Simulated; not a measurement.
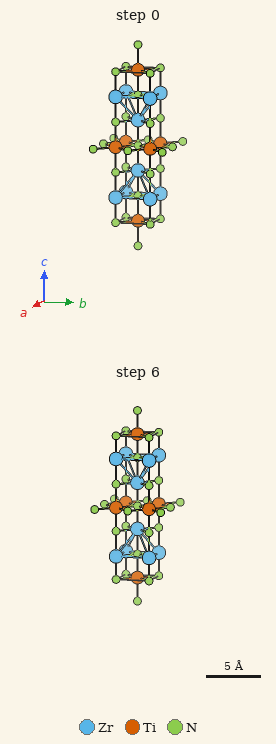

The structure of solid Zr₂TiN₃ (a generated structure, set up in I4/mmm) (coarse preliminary run) before (top) and after (bottom) a relaxation, at one scale.

Style: ball-and-stick. Shown: the conventional cell (2 times the calculation's cell), slightly off an axis. Lengths and directions refer to the drawn axes.

The calculation used DFT PBE, scalar-relativistic, plane waves, PAW. Set-up: plane-wave cutoff 420 eV; k-point mesh 8 × 8 × 8; occupations gaussian; smearing width 0.1 eV; collinear spin; cell and atoms relaxed; force threshold 0.04 eV/Å; at most 70 steps.

Q: Describe what moved and what it gained.

A: The energy falls by 182 meV per atom in 4 accepted moves (6 points after the start). Largest force component: 0.95 eV/Å at the start, 0.016 eV/Å at the end. Pressure: −26.34 GPa at the start and 0.08 GPa at the end. The SCF was repeated twice at an unchanged geometry on a basis and grid sized afresh for the cell, which shifted the energy by 2.1 meV per atom at most. The largest moves relative to the cell, 0.080 Å, are those of Zr atoms. Largest moves by element: Zr 0.080 Å, N 0.037 Å. Ti stays in place. The drawn cell changes as follows: a = b 3.339 → 3.190 Å (−4.5 %), c 14.165 → 13.469 Å (−4.9 %); the volume changes by −13.2 %. Some distances before and after: Ti–Zr 3.339 → 3.126 Å, N–Zr 2.361 → 2.165 Å, N–Ti 2.361 → 2.208 Å, Ti–Ti 3.339 → 3.190 Å. Among the angles between lasting bonds that change: Zr–N–Zr 180.0° → 177.8°. The space group stays I4/mmm (No. 139). The program noted that the starting moments weren't kept. The run took 3.8 min on 1 thread of Intel(R) Xeon(R) Processor @ 2.70GHz, with other jobs on the host, peak memory 0.57 GiB.
